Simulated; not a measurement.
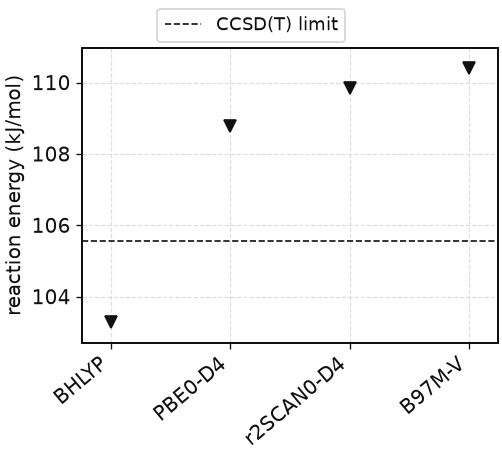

Electronic reaction energy of C₂H₆BN (CB1CN1) + GeH₃O₂Cl ([OH][GeH]([OH])[Cl]) → CH₅ClGeO₂ (C[O][GeH]([OH])[Cl]) + CH₄BN (B1CN1) (SMILES in brackets) at several levels (functionals in def2-TZVPP unless a basis is named), isolated molecules at PBE0-D4 triple-zeta geometries, minima by their frequencies, no zero-point or thermal terms. The line is frozen-core CCSD(T) at the basis limit (MP2 extrapolated from triple and quadruple zeta, plus CCSD(T) less MP2 in a smaller set). No dispersion term is added to BHLYP.

Q: Which level comes closest to the line (CCSD(T) limit), and which misses most?

A: Closest BHLYP (103.3 kJ/mol), against 105.6 kJ/mol; farthest B97M-V (110.4 kJ/mol).

Q: What range do the values span, the line included?

A: From 103.3 kJ/mol (BHLYP) to 110.4 kJ/mol (B97M-V).

Note: no scalar relativity up to krypton; outer-core shells are correlated without core-valence functions, which makes the correlated values less sure; one conformer of each flexible molecule.
